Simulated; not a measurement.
# H2O2 (triplet): trial inputs and their diagnosis at distance O1–H3 along a hydrogen transfer = 1.360 Å

2 inputs are run for H2O2 (triplet) as typed; the log has to tell whether the result can be used and what must change.

The runs use an electronic-structure code, Gaussian basis; the settings change from run to run.

4 further runs of the same task are left out: 3 that didn't finish, 1 set aside as unsound or not needed.

## Step 1: The geometry

The geometry derives from fragments relaxed apart (PBE0/def2-TZVP) and kept rigid, so it is no stationary point. A hydrogen atom is moved between rigid fragments.

4 atoms, charge 0, spin multiplicity 3.

Atoms are counted from 1 here; the program's logs count them from 0.

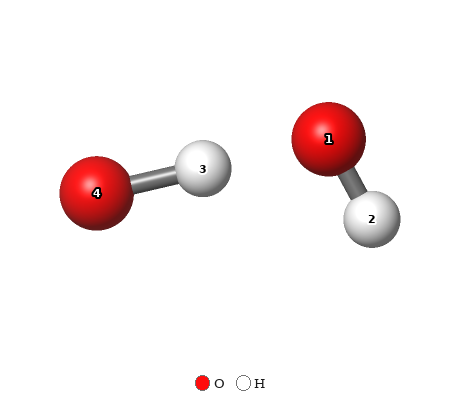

The geometry (oxygen red, hydrogen white); atoms are numbered from 1 in the order of the file.

## Step 2: Try 1

The input, in.yaml:

```yaml
crystal:
  periodic: [false, false, false]
  atoms:
    - {symbol: O, position_ang: [-1.213535, -0.027457, 0.000000]}
    - {symbol: H, position_ang: [-1.462844, 0.899119, 0.000000]}
    - {symbol: H, position_ang: [0.146465, -0.027457, 0.000000]}
    - {symbol: O, position_ang: [1.296465, -0.027457, 0.000000]}
basis:
  gaussian: {orbitals: 6-31G}
correlation: {active_space: {window: {electrons: 4, orbitals: 4}}}
magnetization: {spin_polarized: true, initial_magnetization: 2}
```

The run is started by

```bash
> dft run in.yaml --threads 1 --pin off --events-out ev --progress --plain --max-ram 2393MiB
```

What it wrote:

```text
Error: invalid value for `correlation.active_space`: it starts from restricted Hartree–Fock orbitals; set hamiltonian.xc: hf without magnetization.spin_polarized
```

Wall time 0.03 s (1 thread of Arm Neoverse V2, shared host).

What is wrong: The run was refused. An active space is asked on unrestricted orbitals. Cure: drop spin_polarized: true.

## Step 3: Try 2

The input, in.yaml:

```yaml
crystal:
  periodic: [false, false, false]
  atoms:
    - {symbol: O, position_ang: [-1.213535, -0.027457, 0.000000]}
    - {symbol: H, position_ang: [-1.462844, 0.899119, 0.000000]}
    - {symbol: H, position_ang: [0.146465, -0.027457, 0.000000]}
    - {symbol: O, position_ang: [1.296465, -0.027457, 0.000000]}
basis:
  gaussian: {orbitals: cc-pVDZ}
magnetization: {spin_polarized: false, initial_magnetization: 3}
hamiltonian: {pseudopotentials: {relativity: none}}
correlation: {method: sc_nevpt2, electrons: valence, active_space: {window: {electrons: 2, orbitals: 6}}}
scf: {lower_state_search: off}
```

Same command.

What it wrote:

```text
Error: a molecule whose nuclei and cores have a total charge of 18 cannot have a net charge of 0 together with 3 unpaired electrons
```

It took 0.03 s on 1 thread of Arm Neoverse V2, shared host.

**Diagnosis.** The run was refused. The number of unpaired electrons doesn't fit the electron count. Cure: make charge and initial_magnetization agree.

## Step 4: Summary

```tsv
try	level	ended	cause	time
1	CASSCF(4,4)/6-31G	refused	an active space is asked on unrestricted orbitals	0.03 s
2	NEVPT2(2,6)/cc-pVDZ	refused	the number of unpaired electrons doesn't fit the electron count	0.03 s
```

2 refused.
